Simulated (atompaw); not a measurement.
# Li: generating and testing a PAW (atompaw) potential

Do these settings give a usable potential? It is generated, then checked for scattering, ghosts and hardness.

The numbers are computed with atompaw 4.2.0.5 (PBE, scalar-relativistic, spin-unpolarised reference atom).

## Step 1: The atom and the settings

The settings as typed:

* element: lithium (Li, Z = 3)
* type: PAW
* frozen core: none
* valence charge: 3
* reference configuration: 1s2 2s0.75 2p0.25
* partial waves: 1s (bound): rc 0.50 bohr; 2s (bound): rc 3.00 bohr; 2p (bound): rc 3.00 bohr; 2p channel at 0.8 Ry: rc 3.00 bohr; 3d channel at 0.05 Ry: rc 3.00 bohr; 3d channel at 2.65 Ry: rc 3.00 bohr
* local potential: bessel scheme, radius 2.45 bohr
* core correction: not asked for
* augmentation charge: besselshape compensation charge, radius 2.50 bohr; PAW radius 3.00 bohr; waves and projectors: custom polynom vanderbiltortho

An earlier all-electron run gives the scale for the radii.

All-electron outer shells of the reference configuration (PBE, scalar-relativistic, ld1.x):

```
shell  level (eV)  outermost node (bohr)  outermost maximum (bohr)
   1s      -52.25                      –                      0.36
   2s       -3.01                   0.83                      3.12
   2p       -1.22                      –                      3.81
```

## Step 2: The generation run

Input file Li.input:

```
Li 3
GGA-PBE scalarrelativistic loggrid 1500 logderivrange -6 5 276
2 2 0 0 0 0
2 0 0.75
2 1 0.25
0 0 0
v
v
v
2
3.00 2.50 2.45 2.65
n
y
0.8
n
y
0.05
y
2.65
n
custom polynom vanderbiltortho besselshape
bessel
0.50
3.00
3.00
3.00
3.00
3.00
PWSCFOUT
UPFDX 0.0125d0 UPFXMIN -7.d0 UPFZMESH 3.d0
END
```

Started as:

```
$ atompaw < Li.input > Li.log
```

Output in the file Li (summary file):

```text
 Completed calculations for Li (AE)

 Exchange-correlation type: GGA, Perdew-Burke-Ernzerhof

 Radial integration grid is logarithmic 
 r0 =   2.3230853E-03 h =   6.9692560E-03   n =      1500 rmax =   8.0000000E+01

 Scalar relativistic calculation

 AEatom converged in  22 iterations
   nz     =   3.00
   delta  =       1.789067968454E-17

 All Electron Orbital energies:         
  n  l      occupancy      energy
  1  0      2.0000000E+00 -3.8401106E+00
  2  0      7.5000000E-01 -2.2135943E-01
  2  1      2.5000000E-01 -9.0011724E-02

 Total energy
   Total                    :      -14.87159105348615

 ---
 Completed calculations for Li (SC)

 Exchange-correlation type: GGA, Perdew-Burke-Ernzerhof

 Radial integration grid is logarithmic 
 r0 =   2.3230853E-03 h =   6.9692560E-03   n =      1500 rmax =   8.0000000E+01

 Scalar relativistic calculation

 SCatom converged in   1 iterations
   nz     =   3.00
   delta  =       4.455307417014E-19

 Valence Electron Orbital energies:         
  n  l      occupancy      energy
   1  0      2.0000000E+00 -3.8401106E+00
   2  0      7.5000000E-01 -2.2135943E-01
   2  1      2.5000000E-01 -9.0011725E-02

 Total energy
   Total                    :      -14.87159105343483
   Valence                  :      -14.87159105343479

 PAW parameters: 
       lmax =            2
         rc =    3.0004496019213001     
        irc =         1029
   rc_shape =    2.5027939010320344     
    rc_vloc =    2.4509612369736411     
    rc_core =    2.6649556134005818     
   Vloc: truncated form - Vps(r)=A.sin(qr)/r for r<rc
   Projector type: polynomial pseudization + Vanderbilt ortho.
   Bessel compensation charge shape zeroed at   2.5028E+00

 Number of basis functions     6
 No.   n  nodes  l      Energy         Cp coeff         Occ
  1    1    0    0   -0.3840111E+01 -0.1353570E+00  0.2000000E+01
  2    2    1    0   -0.2213594E+00  0.1508697E+02  0.7500000E+00
  3    2    0    1   -0.9001172E-01  0.1791616E+04  0.2500000E+00
  4  999    1    1    0.8000000E+00  0.2466278E+01  0.0000000E+00
  5  999    0    2    0.5000000E-01  0.4458217E+03  0.0000000E+00
  6  999    1    2    0.2650000E+01  0.6490935E-01  0.0000000E+00

 Eigenvalues of overlap operator (in the basis of projectors):
    1        2.98631323E-03
    2        2.88725520E-02
    3        7.37610851E-01
    4        3.59706346E+01
    5        4.11792245E+01
    6        2.17984949E+02

 Orbital leakage outside PAW augmentation regions
   orb  is_core?  %out_of_sphere
   1 0    F           0.01
   2 0    F          66.95
   2 1    F          79.29

 Summary of PAW energies
   Total valence energy     :    -14.87159213753981
   Smooth energy            :      9.93036932201310
   One center               :    -24.80196145955291
   Smooth kinetic           :     11.89400441654992
   Vloc energy              :     -0.06078148152897
   Smooth exch-corr         :     -3.23680623490466
   One-center xc            :     -0.31974765205339
```

Run time: 0.49 s. Hardware: 1 thread of Intel Xeon 6975P-C, shared host.

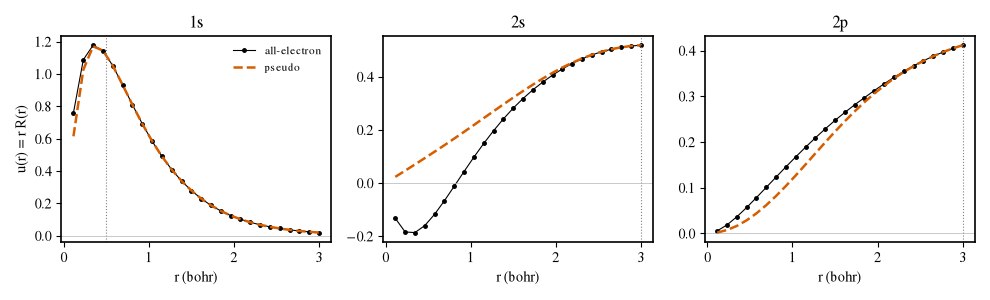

All-electron and pseudo partial waves (1s, 2s, 2p), with the matching radii dotted. The curves join 26 sampled radii.

## Step 3: Logarithmic derivatives

Taken from the files of the generation run. The phase is arctan(r·u′/u) with u = r·R, unwrapped, with energies in Ry. A pole is an energy at which the radial function vanishes at the test radius. The pseudo phase is shifted by a multiple of π to meet the all-electron one at the reference energy. Levels narrower than the energy grid can be missing from the poles. The last column is the largest difference on the grid between −1 and +1 Ry.

```tsv
channel	radius (bohr)	reference (Ry)	poles AE	poles PS	window around the reference with phases within 0.05 rad (Ry)	largest difference near zero (rad)
s	3.00	-0.22	-3.82, 0.99	-3.82, 0.94	below 1.8	0.013
p	3.00	-0.09	0.92, 4.65	0.92, 4.97	below 2.3	0.000
d	3.00	0.05	2.72	2.72	below 4.7	0.000
```

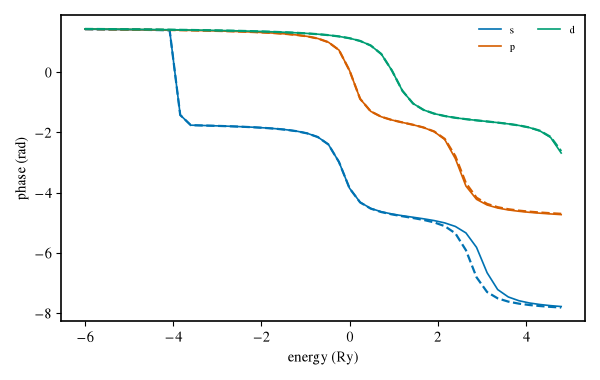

Phases by channel: all-electron solid, pseudo dashed.

## Step 4: Plane-wave convergence, by spherical Bessel functions

A separate test, outside the generator: the pseudo-atom's Hamiltonian at the reference potential is diagonalised in spherical Bessel functions j_l(qr) that vanish at 20 bohr, with q² up to the cutoff.

All-electron valence levels (Ry): 1s -3.8401, 2s -0.2214, 2p -0.0900. The lowest levels of each channel (Ry) by cutoff; the last column sums, over occupied levels, occupation times the distance from the level at 400 Ry. A positive value at high cutoff is not a bound level.

```csv
cutoff (Ry),s #1,s #2,p #1,d #1,f #1,Σ f·Δε (mRy)
8,-0.2214,-0.0048,-0.0900,0.0343,0.0885,7237.4
18,-1.7954,-0.2214,-0.0900,0.0343,0.0885,4089.4
30,-2.7319,-0.2214,-0.0900,0.0343,0.0885,2216.4
50,-3.4517,-0.2214,-0.0900,0.0343,0.0885,776.7
70,-3.6724,-0.2214,-0.0900,0.0343,0.0885,335.3
110,-3.8061,-0.2214,-0.0900,0.0343,0.0885,68.0
160,-3.8365,-0.2214,-0.0900,0.0343,0.0885,7.2
200,-3.8396,-0.2214,-0.0900,0.0343,0.0885,0.9
260,-3.8399,-0.2214,-0.0900,0.0343,0.0885,0.3
400,-3.8401,-0.2214,-0.0900,0.0343,0.0885,0.0
```

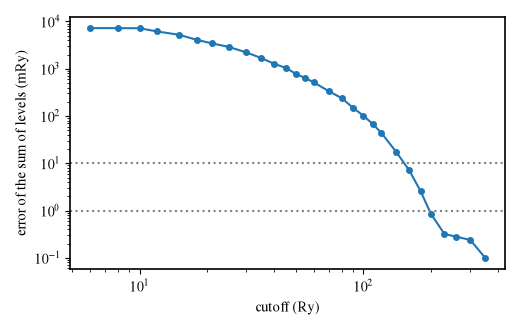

Occupation-weighted error of the valence levels against the cutoff; the dotted lines mark 10 and 1 mRy.

The sum stays within 10 mRy from 160 Ry and within 1 mRy from 200 Ry. The sum leaves out empty levels, which can need more. Ghost test: no level below the all-electron spectrum of its channel (s, p, d, f tested).

## Step 5: Results

| quantity | value |
| --- | --- |
| cutoffs for 10 and 1 mRy, occupied levels | 160 Ry and 200 Ry |
| bound ghosts | none found |
| largest phase difference near zero energy, channels read | 0.013 rad |
| lowest eigenvalue of the overlap (Bessel basis) | 0.606 (s) |
| share of valence orbitals outside the PAW sphere | 1s 0 %, 2s 67 %, 2p 79 % |
| UPF file | written |

In words: By its cutoff, 160 Ry for the looser tolerance, it is very hard. The slowest occupied level is 1s: taken alone it needs 200 Ry to come within 1 mRy, against 6 Ry or less for 2s. No bound ghost shows below the valence levels. Near zero energy the phases of the channels with partial waves agree within 0.013 rad. These are tests on the free atom; a crystal test is still owed.
